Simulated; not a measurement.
# Pd(111) / 1 layer Ag(111) / Pd(111): conductance against the set of pseudopotentials, part 2 of 2

Wanted: the least effort in the set of pseudopotentials that serves for the transmission of Pd(111) / 1 layer Ag(111) / Pd(111).

unnamed code; plane-wave DFT, PBE, JTH PAW files; ballistic transport by layer matching (Landauer), zero bias (the session's first sound run).

So far, transmission per spin nearest the Fermi level: step 2 (rung 1, PBE JTH) 0.504; step 3 (PBE norm-conserving, cutoff 1115.67 eV) 0.517; step 4 (PBE norm-conserving, cutoff 1115.67 eV, other accuracy preset) 0.517. Also lead conductance per cell (G₀): 1.31 in steps 2, 3 and 4.

### Step 5. Rung 4, cutoff 600 eV

This rung of a ladder sets the set of pseudopotentials to dft, with a cutoff of 600 eV.

This step: plane-wave DFT, PBE, PAW files; ballistic transport by layer matching (Landauer), zero bias.

The input, input.yaml:

```yaml
crystal:
  lattice:
    - [2.7505039575, 0.0, 0.0]
    - [-1.3752519787, 2.3820063004, 0.0]
    - [0.0, 0.0, 20.5696333208]
  atoms:
    - { symbol: Pd, position: [0.0, 0.0, 0.0545896235] }
    - { symbol: Pd, position: [0.3333333333, 0.6666666667, 0.1637688705] }
    - { symbol: Pd, position: [0.6666666667, 0.3333333333, 0.2729481175] }
    - { symbol: Pd, position: [0.0, 0.0, 0.3821273645] }
    - { symbol: Ag, position: [0.3333333333, 0.6666666667, 0.5] }
    - { symbol: Pd, position: [0.6666666667, 0.3333333333, 0.6178726355] }
    - { symbol: Pd, position: [0.0, 0.0, 0.7270518825] }
    - { symbol: Pd, position: [0.3333333333, 0.6666666667, 0.8362311295] }
    - { symbol: Pd, position: [0.6666666667, 0.3333333333, 0.9454103765] }
kpoints:
  mp_grid: { grid: [13, 13, 2] }
hamiltonian:
  xc: pbe
  pseudopotentials: { kind: paw, source: dft }
scf:
  occupations: { method: fermi_dirac, width: 0.1 }
output:
  transmission:
    leads: [[0, 1]]
    kmesh: [20, 20]
    e_range: [-0.27, 0.27]
    de: 0.036
```

On the command line:

```sh
> dft run input.yaml --threads 4 --pin off --max-ram 8192MiB --backend cpu --events-out ev --progress --plain --runs-dir out
```

Numbers of over 12 decimals in the logs are rounded to 6 here.

The program printed:

```text
[...]
Crystal: 9 atoms, lattice volume = 134.766 Å³
Basis set: ecut = 600 eV, 4607 PW (Γ)
Bands: 98, of which v1, the nominal top of the filled ones, is band 82 counted from 1 (81 counted from 0)
Symmetry: 12 space group operations
[...]
k-points: 42 of 338
[...]
--- Transmission ---
  basis      : 85 plane waves across, 44 finite elements along
  points     : 44, standing for a mesh of 20 x 20
[...]
filled         : 48.4 meV over the level at which it is neutral
    channels       : 1.292500e0 a spin
[...]
slowest decay  : 0.1770 /Å at (0.3500, 0.3000)
  junction   : crystal 0 to crystal 0, -0.00 to 18.32 Å
    transmission   : 5.071812e-1 a spin
[...]
resistance     : 1.0138e-3 Ω µm² beyond half of each lead's own
[key lines of the parts left out:]
SCF converged after 12 iterations
Free energy (F): -63399.483070 eV
Fermi energy:    19.147286 eV
```

Elapsed: 82 s, on 4 threads of Intel Xeon Platinum 8259CL at 2.50GHz (Skylake/Cascade Lake), shared host; peak memory 1.2 GiB.

Numbers from this step:

| Property | Result |
| --- | --- |
| free energy | -63399.4831 eV |
| energy at zero smearing | -63399.2454 eV |
| Fermi energy | 19.15 eV |
| estimated errors of the lead's conductance | 0, 5, 16.1 % (band edges, k-mesh, distance from neutral) |
| estimated errors of the junction's conductance | 0.5, 0, 9.2, 4.4, 7.2 % (energy step, band edges, k-mesh, leads' steps, distance from neutral) |

Per spin. Table of transmission, zone mean by energy, zero at the Fermi level:

| energy (eV) | transmission, zone mean |
| --- | --- |
| -0.270 | 0.811 |
| -0.234 | 0.773 |
| -0.198 | 0.750 |
| -0.162 | 0.684 |
| -0.126 | 0.637 |
| -0.090 | 0.584 |
| -0.054 | 0.542 |
| -0.018 | 0.517 |
| 0.018 | 0.507 |
| 0.054 | 0.478 |
| 0.090 | 0.462 |
| 0.126 | 0.458 |
| 0.162 | 0.453 |
| 0.198 | 0.449 |
| 0.234 | 0.447 |
| 0.270 | 0.452 |

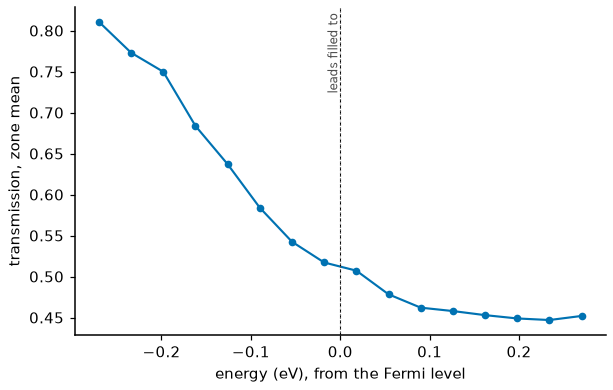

Transmission, zone mean against energy.

The conductance of the junction is 6.0e14 S/m², 0.0099 % over the 6.0e14 S/m² of the last finished run, within the error estimates, leads' steps apart, of 9.2 and 9.2 %.

### Step 6. All levels side by side

Times are for 4 threads of Intel Xeon Platinum 8259CL at 2.50GHz (Skylake/Cascade Lake), shared host. Results by setting:

| no. | rung | conductance of the junction (S/m²) | area resistance that the stack adds (contact term taken off, spin by spin) (fΩ m²) | time | memory (GiB) |
| --- | --- | --- | --- | --- | --- |
| 1 | jth | 5.99e14 | 1.023 | 6 min | 2.7 |
| 2 | nc-default | 6.04e14 | 1.013 | 3.7 min | 2.0 |
| 3 | nc-standard | 6.03e14 | 1.014 | 3.6 min | 1.9 |
| 4 | dft | 6.03e14 | 1.014 | 82 s | 1.2 |

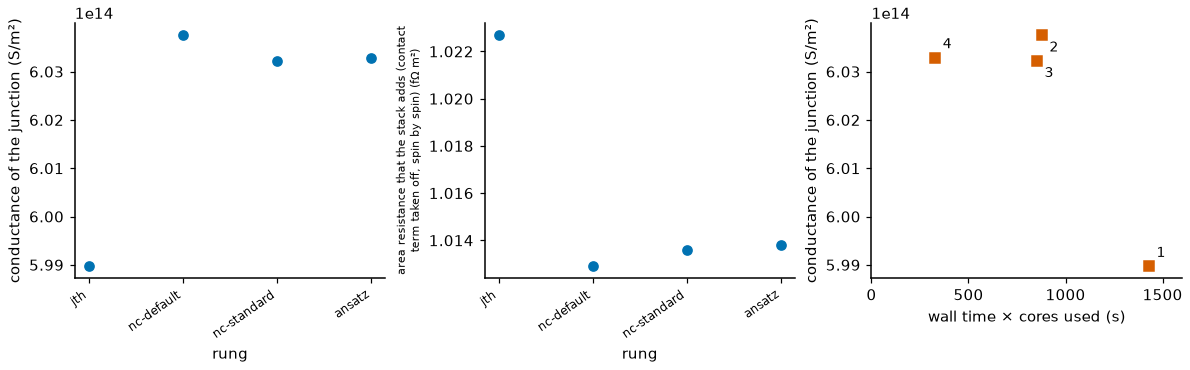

The series as plots; the last panel sets the first result against cost, with the runs numbered as in the table.

The runs together. Table of transmission, zone mean by energy, zero at the Fermi level:

| energy (eV) | jth | nc-default = nc-standard | dft |
| --- | --- | --- | --- |
| -0.270 | 0.810 | 0.812 | 0.811 |
| -0.234 | 0.769 | 0.774 | 0.773 |
| -0.198 | 0.748 | 0.752 | 0.750 |
| -0.162 | 0.682 | 0.686 | 0.684 |
| -0.126 | 0.636 | 0.638 | 0.637 |
| -0.090 | 0.582 | 0.585 | 0.584 |
| -0.054 | 0.539 | 0.543 | 0.542 |
| -0.018 | 0.504 | 0.517 | 0.517 |
| 0.018 | 0.505 | 0.508 | 0.507 |
| 0.054 | 0.478 | 0.478 | 0.478 |
| 0.090 | 0.462 | 0.462 | 0.462 |
| 0.126 | 0.457 | 0.458 | 0.458 |
| 0.162 | 0.452 | 0.453 | 0.453 |
| 0.198 | 0.448 | 0.449 | 0.449 |
| 0.234 | 0.447 | 0.447 | 0.447 |
| 0.270 | 0.449 | 0.452 | 0.452 |

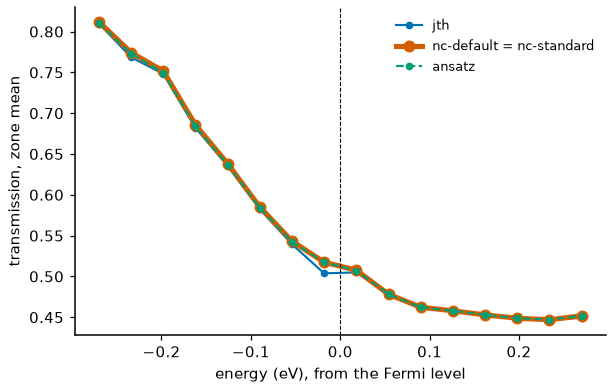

Transmission, zone mean, plotted against energy.

### Step 7. What came out

| Property | Result |
| --- | --- |
| conductance, set of pseudopotentials jth | 0.5990×10¹⁵ S/m² |
| conductance, set of pseudopotentials nc-default | 0.6038×10¹⁵ S/m² |
| conductance, set of pseudopotentials nc-standard | 0.6032×10¹⁵ S/m² |
| conductance, set of pseudopotentials dft | 0.6033×10¹⁵ S/m² |

**Reading.** Over the ladder the conductance spans 0.80 %. The choices span 0.80 % in the conductance and a factor of 4.4 in time; none of them is the reference. The program's error estimate for the conductance, leads' steps apart, is near 9.2 %. Ag(111) is compressed by 4.8 % in plane to fit Pd(111).

[Logs are printed without paths, hosts, clocks, repeated set-up lines and the standing remarks that a program may print on its own settings, such as how far it seeks lower states.]

[Hosts, paths, dates, database ids (printed as entryN), source tags and the programs' standing remarks are cut or masked in the printed files.]
